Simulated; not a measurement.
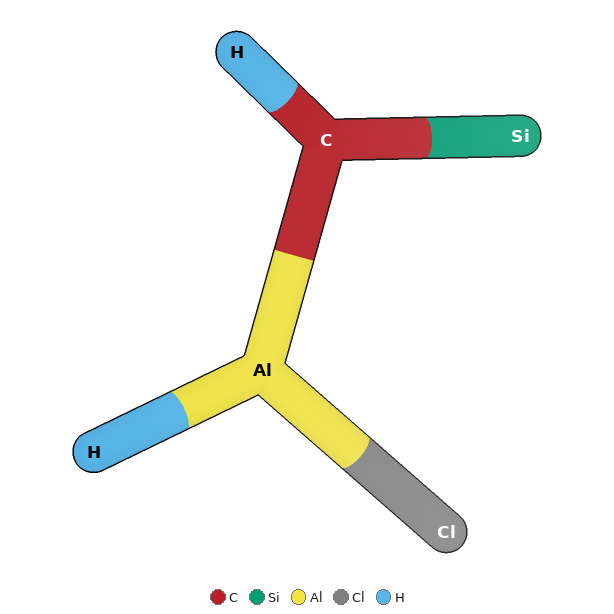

The computed structure is the end point of a PBE0-D4/def2-TZVP optimisation. No frequency run is at hand to confirm it as a minimum. Method: RKS PBE0-D4/def2-TZVPP.

Question: Estimate the HOMO energy (Kohn–Sham orbital).

Answer: −7.22 eV.

Question: What is the LUMO energy (Kohn–Sham orbital)?

Answer: −2.24 eV.

The PBE0-D4/def2-TZVPP run behind this (6 atoms in its input) took 3.3 s of wall time on 2 threads of Arm Neoverse V2. The host was shared, so the time is rough. The program was a development build.
